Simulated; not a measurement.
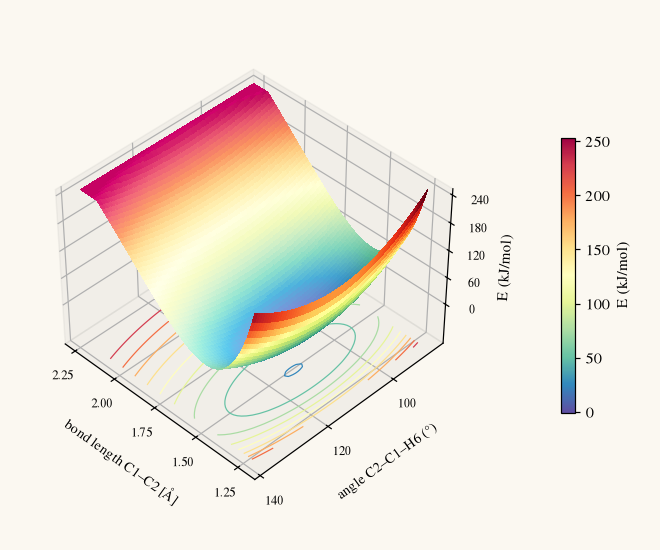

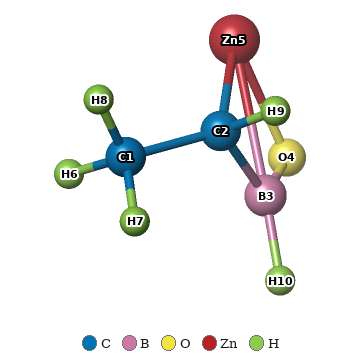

Energy landscape of C2H5BOZn. Coordinates scanned: (1) bond length C1–C2; (2) angle C2–C1–H6. Nothing is relaxed (all other coordinates rigid). Grid: 15 × 15 points. Points are written as (first, second). Energies are in kJ/mol, from the lowest grid point. The reference is spin-restricted, which grows unreliable where a bond is stretched far. These are results of an electronic-structure code, RKS SPW92 (LDA)/def2-TZVP, not measurements.

In the figure: a relief with its contours projected below, any walls above the top of the colour scale cut off. Between grid points the surface is interpolated. The second picture is the structure at the lowest point.

> Describe this landscape.

The lowest grid point is at (1.515 Å, 112.9°). It is the only kind of minimum in the scanned range. The highest grid point, (2.240 Å, 137.9°), lies 289 kJ/mol above the lowest. Round the minimum the two coordinates are nearly uncoupled.

Each point was launched as `dft run input.yaml --threads 1 --pin off --max-ram 2560MiB --backend cpu --events-out ev --progress --plain --runs-dir out`. The whole map (225 points run) took 21 min on 1 thread of AMD EPYC 7R43 64-Core Processor (Zen 3) (shared host).
